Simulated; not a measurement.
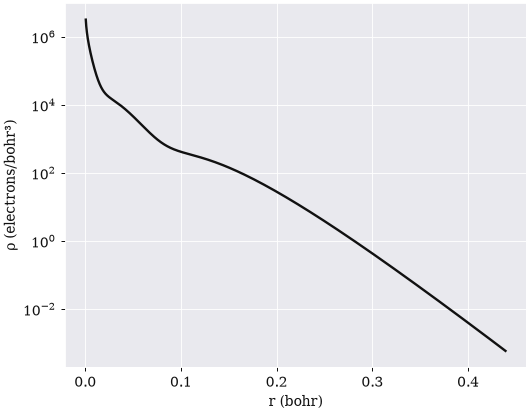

The americium ion Am⁸⁰⁺ in the configuration [Ne] 3s2 3p3 (high spin). All numbers are computed, not measured: scalar-relativistic Kohn-Sham, BLYP, spin-polarised, spherical densities, finite nucleus (the in-house radial solver).

The plot shows the electron density ρ(r) on a logarithmic scale.

Describe it and give its main numbers.

Answer. The density falls from 3.2×10⁶ electrons/bohr³ at the inner end (r = 0.00053 bohr) to 0.001 at r = 0.428 bohr, a common measure of the size of an atom or ion. The steps in the slope mark the shells; the radial density has its minima at 0.017 and 0.10 bohr.

Timing: the run behind this took 0.12 s on one thread (processor not recorded).
